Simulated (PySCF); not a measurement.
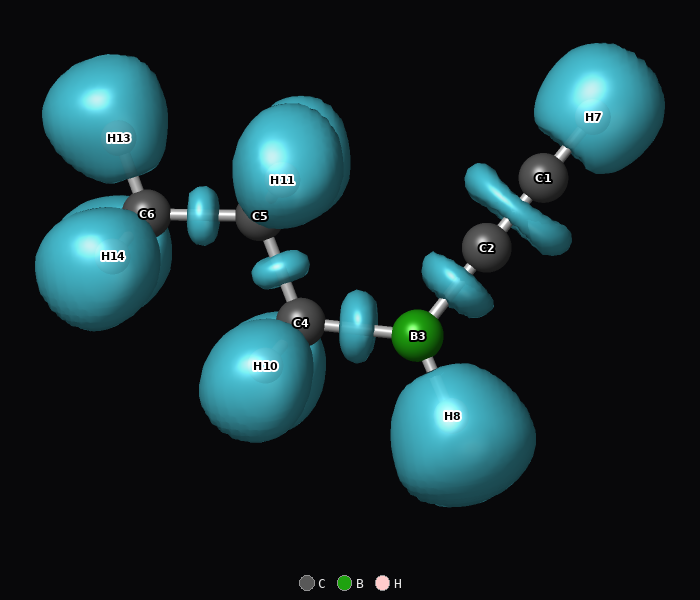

*C5H9B (SMILES C#CBCCC). Isosurface of the ELF at 0.85 (cyan), seen at a tilt. Core shells and regions of very low density are left out.*

Geometry: GFN2-xTB.

All numbers below come from PBE0/def2-SVPD, SCF density, gas phase in PySCF.

Input file:

```
{"job": {"kind": "uv", "xc": "PBE0", "basis": "def2-SVPD", "nstates": 6, "ntriplets": 2}, "charge": 0, "multiplicity": 1}
C      3.212833    -0.113687     0.557316
C      2.336763    -0.392174    -0.223837
B      1.262188    -0.738969    -1.214236
C     -0.264102    -0.517980    -0.889380
C     -0.622792    -0.093373     0.535891
C     -2.124381     0.111804     0.704542
H      3.976474     0.129708     1.239301
H      1.572810    -1.167699    -2.261506
H     -0.640310     0.241833    -1.584871
H     -0.825648    -1.424053    -1.140203
H     -0.280053    -0.857098     1.237402
H     -0.100168     0.833690     0.781023
H     -2.364710     0.389255     1.728739
H     -2.665794    -0.801496     0.462981
H     -2.477525     0.902572     0.044927
```

Launched as:

```sh
OMP_NUM_THREADS=1 python probes_run.py task.json out
```

Question: What do the ELF domains correspond to?

Answer: At this value the surface marks out two regions between bonded B–C atoms (shared pairs), three regions between bonded C–C atoms (shared pairs) and nine regions around hydrogen nuclei.

Values along some short contacts:
C–C (1.21 Å): the ELF peaks at about 0.85 between the atoms; a multiple bond. C–B (1.50 Å): the ELF peaks at about 0.95 between the atoms; a covalent bond.

The TDDFT PBE0/def2-SVPD run behind this (15 atoms in its input) took 33 s (wall time) on one thread of Arm Neoverse V1, with a peak memory of 0.77 GiB. The host was shared with other jobs.
